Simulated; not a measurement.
**NaVSe3 (model cell, started as cubic perovskite with V in the octahedra): following an unstable mode**

Which phase does NaVSe3 (model cell, started as cubic perovskite with V in the octahedra) fall into along its unstable mode, and how much energy does it gain?

Calculated with an electronic-structure code; DFT PBE, scalar-relativistic, plane waves, PAW.

The structure was built from a prototype and need not be the compound's stable phase.

### Step 1. The structure

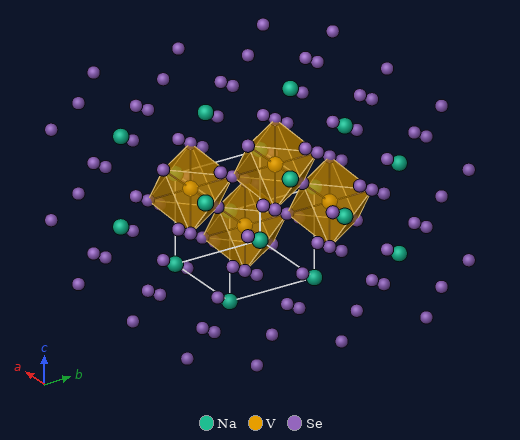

Start, viewed from a free direction; sodium teal, vanadium orange, selenium purple. 2×2×1 cells are drawn. Some periodic images of atoms are drawn too.

### Step 2. Phonons on a q mesh

The cell comes from relaxations at this level that are not shown. Stability and thermal properties need the whole zone. Linear response on a 2×2×2 q mesh gives force constants as far as a supercell of that size would.

The input, input.yaml:

```yaml
crystal:
  lattice:
    - [4.8990130555, 0.0, 0.0]
    - [0.0, 4.8990130555, 0.0]
    - [0.0, 0.0, 4.8990130555]
  atoms:
    - { symbol: Na, position: [0.0, 0.0, 0.0] }
    - { symbol: V, position: [0.5, 0.5, 0.5] }
    - { symbol: Se, position: [0.5, 0.5, 0.0] }
    - { symbol: Se, position: [0.5, 0.0, 0.5] }
    - { symbol: Se, position: [0.0, 0.5, 0.5] }
kpoints:
  mp_grid: { grid: [6, 6, 6] }
hamiltonian:
  xc: pbe
scf:
  occupations: { method: methfessel_paxton, width: 0.15 }
output:
  eigenvalues: true
phonons:
  method: dfpt
  qmesh: [2, 2, 2]
  temperatures: { t_max: 1000, t_step: 50 }
  qpath:
    path:
      - [[0.0, 0.0, 0.0], [0.0, 0.5, 0.0], [0.5, 0.5, 0.0], [0.0, 0.0, 0.0], [0.5, 0.5, 0.5], [0.0, 0.5, 0.0]]
      - [[0.5, 0.5, 0.5], [0.5, 0.5, 0.0]]
    npoints: 10
```

On the command line:

```sh
> dft run input.yaml --threads 8 --pin off --max-ram 14336MiB --backend cpu --events-out ev --progress --plain --runs-dir out
```

Numbers of over 12 decimals in the logs are rounded to 6 here.

Log:

```text
Engine: dft, aarch64-unknown-linux-gnu
Pseudopotentials: kind: paw
Pseudopotential: Na, paw, valence charge 9, recommended cutoff 420 eV (normal), Na.paw
Pseudopotential: V, paw, valence charge 13, recommended cutoff 420 eV (normal), V.paw
Pseudopotential: Se, paw, valence charge 16, recommended cutoff 420 eV (normal), Se.paw
Functional definition: PBE
  parameter kappa = 0.804
  parameter beta = 0.066725
  exchange = pbe_x(kappa = kappa, mu = beta*pi^2/3)
  correlation = pbe_c(beta = beta)
Crystal: 5 atoms, lattice volume = 117.578 Å³
Basis set: ecut = 420 eV, 2325 PW (Γ), exchange–correlation on 72×72×72 points (8 copies of the dense FFT grid, shifted against one another)
Bands: 42, of which v1, the nominal top of the filled ones, is band 35 counted from 1 (34 counted from 0)
Symmetry: 48 space group operations
k-points: 20 of 216
Non-local potential: Na, projectors of the file, l = 0: 3, l = 1: 2, l = 2: 1
Non-local potential: V, projectors of the file, l = 0: 3, l = 1: 2, l = 2: 3, l = 3: 1
Non-local potential: Se, projectors of the file, l = 0: 2, l = 1: 2, l = 2: 3, l = 3: 1
PAW form: soft (Blöchl's): semilocal exchange-correlation on the pseudo side does not see the compensation charge
PAW one-centre angular grid: Na, 110 points (default); XC on 64 Gauss nodes
PAW one-centre angular grid: V, 590 points (default); XC on 64 Gauss nodes
PAW one-centre angular grid: Se, 590 points (default); XC on 64 Gauss nodes
Initial density: superposition of atomic densities (neutral atoms: chi_scale 0, normalization atom), corrected by the library's trained network
Initial wavefunctions: pseudopotential atomic-orbital guess
Functional: x = pbe(κ = 0.804, μ = 0.219515), c = pbe(β = 0.066725)
SCF iter   1: F=—  HF=-20808.359878 eV  |F-HF|=—  |Δ(HF+E_count)|=         —  Δρ=5.90e-3  dr2=7.25e-2  ethr=1.77e-3  ⟨swp⟩=5.7  Hψ=2921  notcnv=0
preconditioner: auto → LDOS  [metal: Δε(μ)=0.007 eV  Ē_g=7.420 eV  σ=0.150 eV  W_gap=0.04  n_scr=26 (ndim 8)  ℏωp=16.8 eV  f_vac=0.121  D(μ)=7.97/eV (n_scr^D=80)  β→1.0]
SCF iter   2: F=—  HF=-20808.357994 eV  |F-HF|=—  |Δ(HF+E_count)|=   1.88e-3  S|Δr|=    0.00e0  Δρ=1.95e-3  dr2=5.30e-3  ethr=1.04e-4  ⟨swp⟩=1.1  Hψ=1003  notcnv=0
SCF iter   3: F=—  HF=-20808.358125 eV  |F-HF|=—  |Δ(HF+E_count)|=   1.31e-4  S|Δr|=    0.00e0  Δρ=8.55e-4  dr2=7.70e-4  ethr=7.57e-6  ⟨swp⟩=2.0  Hψ=1139  notcnv=0
SCF iter   4: F=—  HF=-20808.358057 eV  |F-HF|=—  |Δ(HF+E_count)|=   6.80e-5  S|Δr|=    0.00e0  Δρ=1.27e-4  dr2=2.42e-5  ethr=1.10e-6  ⟨swp⟩=1.5  Hψ=856  notcnv=0
SCF iter   5: F=—  HF=-20808.358059 eV  |F-HF|=—  |Δ(HF+E_count)|=   1.84e-6  S|Δr|=    0.00e0  Δρ=4.98e-5  dr2=4.68e-6  ethr=3.46e-8  ⟨swp⟩=2.0  Hψ=1160  notcnv=0
SCF iter   6: F=—  HF=-20808.358061 eV  |F-HF|=—  |Δ(HF+E_count)|=   2.66e-6  S|Δr|=    0.00e0  Δρ=1.55e-5  dr2=5.92e-7  ethr=6.68e-9  ⟨swp⟩=2.1  Hψ=1476  notcnv=0
SCF iter   7: F=—  HF=-20808.358061 eV  |F-HF|=—  |Δ(HF+E_count)|=   1.02e-7  S|Δr|=    0.00e0  Δρ=3.23e-6  dr2=1.25e-8  ethr=8.45e-10  ⟨swp⟩=2.2  Hψ=1549  notcnv=0
SCF iter   8: F=—  HF=-20808.358061 eV  |F-HF|=—  |Δ(HF+E_count)|=   2.41e-9  S|Δr|=    0.00e0  Δρ=3.46e-6  dr2=2.08e-8  ethr=1.79e-11  ⟨swp⟩=2.0  Hψ=1089  notcnv=0
SCF iter   9: F=—  HF=-20808.358061 eV  |F-HF|=—  |Δ(HF+E_count)|=  9.02e-10  S|Δr|=    0.00e0  Δρ=3.43e-7  dr2=2.28e-10  ethr=1.79e-11  ⟨swp⟩=1.3  Hψ=846  notcnv=0
SCF iter  10: F=-20808.358061 eV  HF=-20808.358061 eV  |F-HF|=7.28e-12  |Δ(HF+E_count)|=    0.00e0  S|Δr|=    0.00e0  Δρ=1.40e-8  dr2=1.57e-13  ethr=1.00e-12  ⟨swp⟩=4.5  Hψ=3588  notcnv=0
SCF 1 converged in 10 iterations: F = -20808.358061 eV  dr2 = 1.57e-13
  greatest PAW one-centre occupation: 1.000 electrons in one spin orbital (limit 2), on the Se atom at site 2 (counted from 0), in its partial waves of l = 2
Initial density: read from a saved state, or passed on in memory by an earlier SCF of this step, an earlier step, the calling program or the single point that the run made first
iter 1 solved again at ethr=2.65e-7 eV; its pass at ethr=3.10e-3 eV (dr2=1.86e-4 eV) is discarded
SCF iter   1: F=—  HF=-20808.358066 eV  |F-HF|=—  |Δ(HF+E_count)|=         —  Δρ=5.83e-7  dr2=1.49e-10  ethr=2.65e-7  ⟨swp⟩=3.0  Hψ=4745  notcnv=0
eigensolver tolerance schedule: the retry pair's looser diagonalisation over-reported the residual by 1244441.38 of it (diagonalisation noise at an unbounded share of the residual, at the tolerance the schedule requests for it); recorded, not acted on — ethr = c·dr2/N_el stays at c = 1.0e-1
preconditioner: auto → LDOS  [metal: Δε(μ)=0.005 eV  Ē_g=7.409 eV  σ=0.150 eV  W_gap=0.03  n_scr=26 (ndim 8)  ℏωp=16.8 eV  f_vac=0.119  D(μ)=8.37/eV (n_scr^D=80)  β→1.0]
SCF iter   2: F=—  HF=-20808.358061 eV  |F-HF|=—  |Δ(HF+E_count)|=   4.23e-6  S|Δr|=    0.00e0  Δρ=5.90e-7  dr2=1.61e-10  ethr=1.00e-12  ⟨swp⟩=3.8  Hψ=2293  notcnv=0
SCF iter   3: F=—  HF=-20808.358061 eV  |F-HF|=—  |Δ(HF+E_count)|=  4.73e-11  S|Δr|=    0.00e0  Δρ=3.08e-7  dr2=3.72e-11  ethr=1.00e-12  ⟨swp⟩=2.0  Hψ=1483  notcnv=0
SCF iter   4: F=—  HF=-20808.358061 eV  |F-HF|=—  |Δ(HF+E_count)|=    0.00e0  S|Δr|=    0.00e0  Δρ=2.27e-7  dr2=2.10e-11  ethr=1.00e-12  ⟨swp⟩=1.0  Hψ=840  notcnv=0
SCF iter   5: F=-20808.358061 eV  HF=-20808.358061 eV  |F-HF|=7.28e-12  |Δ(HF+E_count)|=  3.64e-12  S|Δr|=    0.00e0  Δρ=1.30e-7  dr2=7.31e-12  ethr=1.00e-12  ⟨swp⟩=1.2  Hψ=1790  notcnv=0
SCF 2 converged in 5 iterations: F = -20808.358061 eV  dr2 = 7.31e-12
  greatest PAW one-centre occupation: 1.000 electrons in one spin orbital (limit 2), on the Se atom at site 4 (counted from 0), in its partial waves of l = 2
phonons: the bands overlap, so this run is a metal and interpolates without the dipole-dipole term. If the crystal is really an insulator or semiconductor, its LO-TO splitting is missing
NSCF: frozen V_eff on 20 k-points
WARN: eigensolver did not converge in 2 slots of this pass, the one above among them; of largest residual over every band (k=4): 1 band(s) unlocked (lowest unlocked band 41, counted from 0; max residual 2.67e-4 eV among the unlocked bands, 2.67e-4 eV over every band); of lowest unlocked band (k=4): band 41
NSCF: frozen V_eff on 64 k-points
DFPT response loops at q = (0, 0, 0) (fractional): preconditioner auto → Kerker (q_TF=auto, 2.502 Å⁻¹) (partly filled bands, converged f_vac=0.119); β = 1.00, the filter's whole step (`scf.mixing.beta` (0.50) is not read by the response loops under this deck's `scf.mixing.preconditioner`; to damp them name `kerker` or `kerker_dos`, under which they read `scf.mixing.beta`, and type it under 1.00, their step now; both keys bind the ground state too); Broyden in place of MSR1
NSCF: frozen V_eff on 128 k-points
DFPT response loops at q = (0, 0, -0.5) (fractional): mixed as the last ones told, above
NSCF: frozen V_eff on 128 k-points
DFPT response loops at q = (0, -0.5, -0.5) (fractional): mixed as the last ones told, above
NSCF: frozen V_eff on 128 k-points
DFPT response loops at q = (-0.5, -0.5, -0.5) (fractional): mixed as the last ones told, above
SCF converged after 10 iterations
Stability not checked: this state was not tested for a lower state beside it, because cold or Methfessel-Paxton smearing, or corrected tetrahedra, fill the levels in a way that the test cannot read (fill_not_monotonic; see scf.lower_state_search)
Free energy (F): -20808.358061 eV
Harris-Foulkes:  -20808.358061 eV  (|F-HF|=7.28e-12)
Internal energy: -20808.341253 eV  (E = F + TS)
E sigma→0 (E₀):  -20808.353859 eV
Entropy (-TS):   -0.016808 eV (-3.362 meV/atom)
Fermi energy:    7.540076 eV
Step filling:    the computed levels leave a gap of 0.0032 eV = 0.0 smearing widths at the electron count; against every level under it full and every level over it empty, smearing changes F+E_penalty+E_count by -11.479 meV and its σ→0 estimate by -7.277 meV
--- Per-component energies (eV) ---
  E_band       = -1637.040991
  E_kinetic    = 811.806228
  E_local      = -10477.733814  (includes V_loc(G=0)·N_el)
  E_nonlocal   = -1718.919403
  E_hartree    = 4918.267677
  E_xc         = -481.589583
  E_vxc        = -509.343876  (∫ρ·V_xc dr)
  E_paw        = -7108.908111  (= ΣΔE_a)
  E_vpaw       = 420.616005  (= ΣTr[D̂ρ^β])
  E_aug_tail   = -0.001485  (compensation charges beyond the density's cutoff)
  E_ewald      = -6751.262762
  E_smearing   = -0.016808  (= −TS)
  E_closure    = -0.000000  (closes the sum)
  Σ components = -20808.358061   (vs F -20808.358061, Δ=0.00e0)
--- Band table (eV; the first three rows and the last of 20) ---
  k-point 0: bands = [... 31 lower, 6.4845, 6.6704, 6.6704, 6.6704, 7.3001, 7.3001, 7.3001, 7.7458, ... 3 higher]
  k-point 1: bands = [... 31 lower, 6.2824, 6.3174, 6.6768, 6.9563, 6.9563, 7.6627, 7.6627, 7.7518, ... 3 higher]
  k-point 2: bands = [... 31 lower, 5.2188, 6.0232, 6.6896, 7.0219, 7.0219, 7.7597, 8.1725, 8.1725, ... 3 higher]
  k-point 19: bands = [... 31 lower, 3.7513, 8.0645, 8.0645, 8.0645, 8.1941, 8.1941, 8.1941, 9.7299, ... 3 higher]
--- Phonons (Γ-DFPT): 4 representative perturbations + reference (Σ response iterations 12) ---
  ASR residual: 3.770e-5 → 0.000e0 eV/Å²; symmetrization residual: 6.735e-6 eV/Å²
  ASR residual per site (eV/Å²): 3.77e-5 9.28e-6 1.64e-5 1.64e-5 1.64e-5
  Γ frequencies (cm⁻¹): -143.71 -143.71 -143.71 -26.97 -26.97 -26.97 0.00 0.00 0.00 34.50 34.50 34.50 198.53 198.53 198.53
--- Phonons (arbitrary-q DFPT): 4 irreducible q on the 2×2×2 mesh ---
  q = [0.0000, 0.0000, 0.0000] (star 1, of the zone-centre solve; hermiticity 1.65e-6, symmetrization 1.32e-11): -143.71 -143.71 -143.71 -26.97 -26.97 -26.97 -0.00 0.00 0.00 34.50 34.50 34.50 198.53 198.53 198.53
  q = [0.0000, 0.0000, -0.5000] (star 3, 9 solved perturbations in 504 linear systems a pass and spin channel, the states on 64 of 216 k-point pairs; hermiticity 7.55e-7, symmetrization 2.91e-12): -128.80 -128.80 -11.34 -11.34 31.97 33.17 33.17 40.44 45.11 77.75 77.75 110.09 190.09 190.09 204.56
  q = [0.0000, -0.5000, -0.5000] (star 3, 9 solved perturbations in 504 linear systems a pass and spin channel, the states on 64 of 216 k-point pairs; hermiticity 7.03e-7, symmetrization 2.96e-12): -107.17 -69.47 -61.59 -50.03 -50.03 33.61 45.83 45.83 78.09 78.09 120.90 129.73 129.73 180.91 227.83
  q = [-0.5000, -0.5000, -0.5000] (star 1, 4 solved perturbations in 184 linear systems a pass and spin channel, the states on 64 of 216 k-point pairs; hermiticity 2.88e-7, symmetrization 1.14e-11): -146.43 -146.43 -60.73 -60.73 -60.73 39.29 39.29 39.29 117.06 117.06 117.06 122.19 122.19 122.19 249.25
  sum rule: each row above includes the acoustic sum rule's correction from the zone centre's row sums; it moved no ω² by more than (0.67 cm⁻¹)²
  mesh force constants: q→R imaginary residual 3.98e-18; ASR residual 3.770e-5 → 0.000e0 eV/Å²; symmetrization residual 9.770e-15 eV/Å²
  interpolated dispersion: 62 rows × 15 modes
  density of states and harmonic sums: on the 14×14×14 q-mesh, interpolated from the force constants of a 2×2×2 supercell (no non-analytic term)
  largest difference from the sums on the solved wave vectors: F 5.02e-2 eV, S 7.97e-5 and C_V 2.92e-5 eV/K
  zero-point energy: 0.060153 eV/cell   skipped modes (ω ≤ 0): 655, of them read as no rigid motion or as one in doubt: 652 (5.464e0 modes/cell left out, lowest -146.43 cm⁻¹)   left out of the sums: 3.64e-1 of the cell's modes: C_V's classical limit lies that fraction below 3 k_B per atom; for a crystal, a wire or a layer, F and S can be off by more, and a phonons.interpolated_qmesh denser along its periods is the remedy for the sampling
```

It took 6.6 min on 8 threads of Arm Neoverse N1, shared host; peak memory 1.4 GiB; 28 min of CPU time.

This run has no spin polarisation, although V can carry a moment.

Numbers from this step:

```yaml
volume_per_atom: 23.52 Å³
gap_on_the_k_mesh: 0 eV
sum_rule_residual_before_enforcement: 3.77e-5 eV/Å²
lowest_frequency_on_the_path: -146.4 cm⁻¹
point_group: m-3m
highest_frequency_on_the_path_or_at_a_solved_wavevector: 249.6 cm⁻¹
highest_optical_mode_at_the_zone_centre_no_lo_to_term: 198.5 cm⁻¹
lowest_optical_zone_centre_mode: -143.7 cm⁻¹
lowest_mode_on_the_q_mesh_acoustic_modes_at_gamma_apart: -146.4 cm⁻¹
```

Frequencies (cm⁻¹) solved at each irreducible wavevector; negative means imaginary. Frequencies by wavevector, by row:

```csv
q in reciprocal lattice units,star,mode 1,mode 2,mode 3,mode 4,mode 13,mode 14,mode 15
0 0 0,1,-143.7,-143.7,-143.7,-27,198.5,198.5,198.5
0 0 -0.5,3,-128.8,-128.8,-11.3,-11.3,190.1,190.1,204.6
0 -0.5 -0.5,3,-107.2,-69.5,-61.6,-50,129.7,180.9,227.8
-0.5 -0.5 -0.5,1,-146.4,-146.4,-60.7,-60.7,122.2,122.2,249.2
```

Interpolated from a 2×2×2 q mesh. Phonon branches along the path, in cm⁻¹:

```csv
point,branch 1,branch 2,branch 3,branch 4,branch 12,branch 13,branch 14,branch 15
Γ,-144,-144,-144,-27,34,198,198,198
X,-129,-129,-11,-11,110,190,190,205
M,-107,-70,-62,-50,130,130,181,228
Γ,-144,-144,-144,-27,34,198,198,198
R,-146,-146,-61,-61,122,122,122,249
X,-129,-129,-11,-11,110,190,190,205
jump to R,-146,-146,-61,-61,122,122,122,249
M,-107,-70,-62,-50,130,130,181,228
```

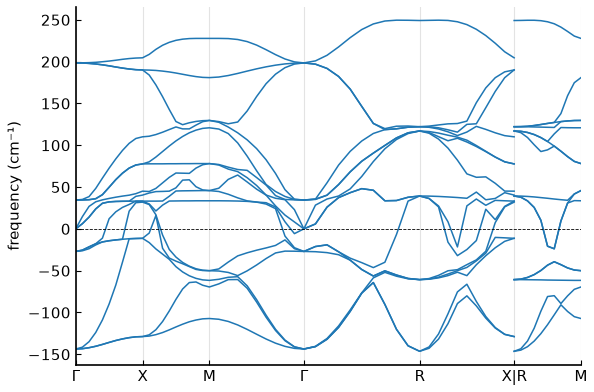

Phonon branches along the path.

Symmetry leaves 4 wavevectors to solve. The lowest mode among them, the acoustic zeros apart, lies at q = (-0.5, -0.5, -0.5) and is imaginary, 146.4i cm⁻¹, so the energy falls along it.

### Step 3. The mode frozen in, largest atomic shift 0 Å

The mode followed lies at q = (0, 0, -0.5) with frequency 128.8i cm⁻¹ and is 2-fold degenerate, one of the unstable modes though not the softest. At small amplitude the distorted cell has space group no. 63 by a symmetry search on the positions. The undistorted cell that holds it gives the zero of energy on the same k mesh.

System of this step: NaVSe3 (model cell, started as cubic perovskite with V in the octahedra). It takes space group Pm-3m (No. 221, cubic). The conventional cell has a = 4.899 Å, b = 4.899 Å, c = 4.899 Å, α = 90.00°, β = 90.00°, γ = 90.00°. Na has 12 Se at 3.46 Å nearest. V has 6 Se at 2.45 Å nearest. Nearest to Se lie 2 V at 2.45 Å and 4 Na at 3.46 Å. Nearest to Se lie 2 V at 2.45 Å and 4 Na at 3.46 Å. Farther neighbours and most contacts between anions are not listed.

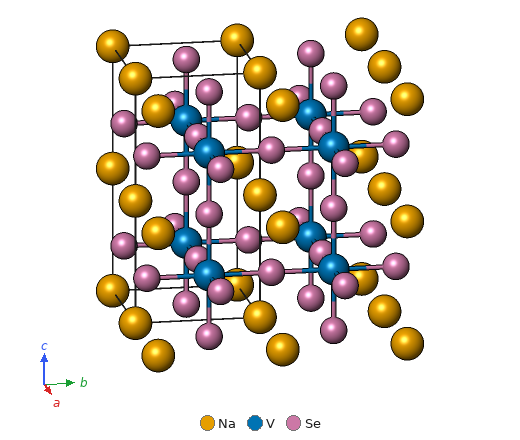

The cell of this step (sodium orange, vanadium blue, selenium pink). 2×2×1 cells are drawn. Some periodic images of atoms are drawn too.

The input, input.yaml:

```yaml
crystal:
  lattice:
    - [4.8990130555, 0.0, 0.0]
    - [0.0, 4.8990130555, 0.0]
    - [0.0, 0.0, 9.798026111]
  atoms:
    - { symbol: Na, position: [0.0, 0.0, 0.0] }
    - { symbol: Na, position: [0.0, 0.0, 0.5] }
    - { symbol: V, position: [0.5, 0.5, 0.25] }
    - { symbol: V, position: [0.5, 0.5, 0.75] }
    - { symbol: Se, position: [0.5, 0.5, 0.5] }
    - { symbol: Se, position: [0.5, 0.5, 0.0] }
    - { symbol: Se, position: [0.5, 0.0, 0.25] }
    - { symbol: Se, position: [0.5, 0.0, 0.75] }
    - { symbol: Se, position: [0.0, 0.5, 0.25] }
    - { symbol: Se, position: [0.0, 0.5, 0.75] }
kpoints:
  mp_grid: { grid: [6, 6, 4] }
hamiltonian:
  xc: pbe
scf:
  occupations: { method: methfessel_paxton, width: 0.15 }
output:
  forces: true
  stress: true
  eigenvalues: true
```

Log:

```text
[...]
Crystal: 10 atoms, lattice volume = 235.156 Å³
Basis set: ecut = 420 eV, 4597 PW (Γ), exchange–correlation on 72×72×144 points (8 copies of the dense FFT grid, shifted against one another)
Bands: 84, of which v1, the nominal top of the filled ones, is band 70 counted from 1 (69 counted from 0)
Symmetry: 32 space group operations
[...]
k-points: 30 of 144
[...]
k-point 0: bands = [... 66 lower, 6.6848, 6.6848, 6.7040, 7.0434, 7.0434, 7.3012, 7.3021, 7.3021, ... 10 higher]
  k-point 1: bands = [... 66 lower, 6.6821, 6.7002, 6.9234, 6.9234, 7.0334, 7.0334, 7.5272, 7.5272, ... 10 higher]
  k-point 2: bands = [... 66 lower, 6.6911, 6.6911, 7.0028, 7.0028, 7.0028, 7.0028, 7.7636, 7.7636, ... 10 higher]
  k-point 29: bands = [... 66 lower, 6.9894, 6.9894, 8.0475, 8.0475, 8.1459, 8.1459, 8.2848, 8.2848, ... 10 higher]
[key lines of the parts left out:]
SCF converged after 7 iterations
Free energy (F): -41616.760032 eV
Fermi energy:    7.541449 eV
P = ⅓ Tr σ = -0.0472 GPa (-0.472 kbar)
```

The job ended after 7 s (8 threads; peak memory 1.3 GiB).

Numbers from this step:

```yaml
pressure: -0.04725 GPa
energy_from_the_undistorted_cell: 0 meV/atom
```

The run ends at a pressure of -0.05 GPa.

### Step 4. The mode frozen in, largest atomic shift 0.32 Å

The atoms are moved along the unstable eigenvector, the largest shift by 0.32 Å, with the cell fixed.

input.yaml, the sections that differ from step 3:

```yaml
crystal:
  lattice:
    - [4.8990130555, 0.0, 0.0]
    - [0.0, 4.8990130555, 0.0]
    - [0.0, 0.0, 9.798026111]
  atoms:
    - { symbol: Na, position: [0.0, 0.0, 0.0] }
    - { symbol: Na, position: [0.0, 0.0, 0.5] }
    - { symbol: V, position: [0.453812295, 0.546187705, 0.25] }
    - { symbol: V, position: [0.546187705, 0.453812295, 0.75] }
    - { symbol: Se, position: [0.5, 0.5, 0.5] }
    - { symbol: Se, position: [0.5, 0.5, 0.0] }
    - { symbol: Se, position: [0.5182067413, 0.0050698796, 0.25] }
    - { symbol: Se, position: [0.4817932587, -0.0050698796, 0.75] }
    - { symbol: Se, position: [-0.0050698796, 0.4817932587, 0.25] }
    - { symbol: Se, position: [0.0050698796, 0.5182067413, 0.75] }
# kpoints, hamiltonian, scf, output: as in step 3
```

Log:

```text
[...]
Crystal: 10 atoms, lattice volume = 235.156 Å³
Basis set: ecut = 420 eV, 4597 PW (Γ), exchange–correlation on 72×72×144 points (8 copies of the dense FFT grid, shifted against one another)
Bands: 84, of which v1, the nominal top of the filled ones, is band 70 counted from 1 (69 counted from 0)
Symmetry: 8 space group operations
[...]
k-points: 39 of 144
[...]
k-point 0: bands = [... 66 lower, 6.3725, 6.6328, 6.8412, 6.8816, 6.9258, 7.1604, 7.7965, 8.2010, ... 10 higher]
  k-point 1: bands = [... 66 lower, 6.2787, 6.3315, 6.3359, 6.5271, 7.4293, 7.5986, 8.1692, 8.1918, ... 10 higher]
  k-point 2: bands = [... 66 lower, 6.1520, 6.1520, 6.3557, 6.3557, 7.9460, 7.9460, 8.0821, 8.0821, ... 10 higher]
  k-point 38: bands = [... 66 lower, 7.0479, 7.0479, 7.9536, 7.9536, 8.0153, 8.0153, 8.2022, 8.2022, ... 10 higher]
[key lines of the parts left out:]
SCF converged after 7 iterations
Free energy (F): -41617.039246 eV
Fermi energy:    7.575165 eV
P = ⅓ Tr σ = 1.1086 GPa (11.086 kbar)
```

Run time: 9.5 s. Hardware: 8 threads; peak memory 1.4 GiB; 72 s of CPU time.

Numbers from this step:

```
pressure                         : 1.109 GPa
energy from the undistorted cell : -28.41 meV/atom
```

The energy, extrapolated to zero smearing, is -28.41 meV/atom against the undistorted cell.

The run ends at a pressure of 1.11 GPa, with forces up to 0.38 eV/Å.

(Part 1 of 3 ends here.)

[Logs are printed without paths, hosts, clocks, repeated set-up lines and the standing remarks that a program may print on its own settings, such as how far it seeks lower states.]

[Hosts, paths, dates, database ids (printed as entryN), source tags and the programs' standing remarks are cut or masked in the printed files.]
